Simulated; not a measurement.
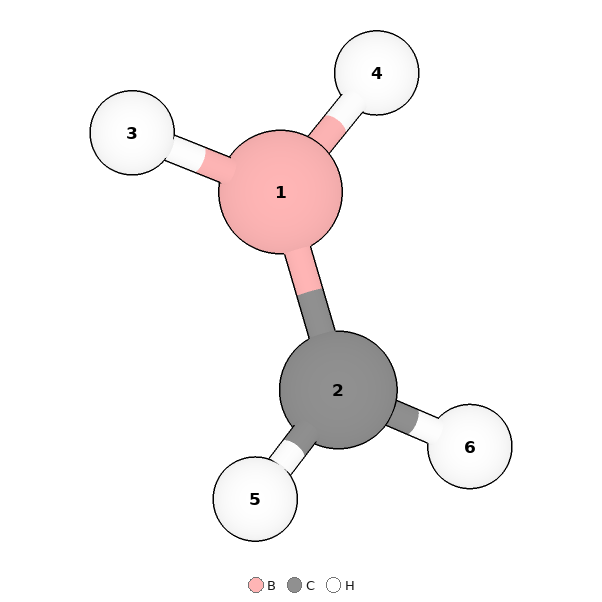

The atoms are numbered. The species has charge −1 and is a spin singlet. The computed structure is the end point of a PBE0-D4/def2-TZVPD optimisation. No frequency run is at hand to confirm it as a minimum.

Question: How are the neighbours of atom 2 arranged?

Answer: C2 has 3 neighbours (B1 at 1.45, H5 at 1.09, H6 at 1.09 Å); the arrangement is trigonal planar.

Question: Describe the coordination of atom 1.

Answer: B1 has 3 neighbours (C2 at 1.45, H3 at 1.23, H4 at 1.23 Å); the arrangement is trigonal planar.

Time and hardware: the PBE0-D4/def2-TZVPD run behind this (6 atoms in its input) took 4.9 s of wall time on 2 threads of Arm Neoverse V2. The host was shared, and the program was a development build.
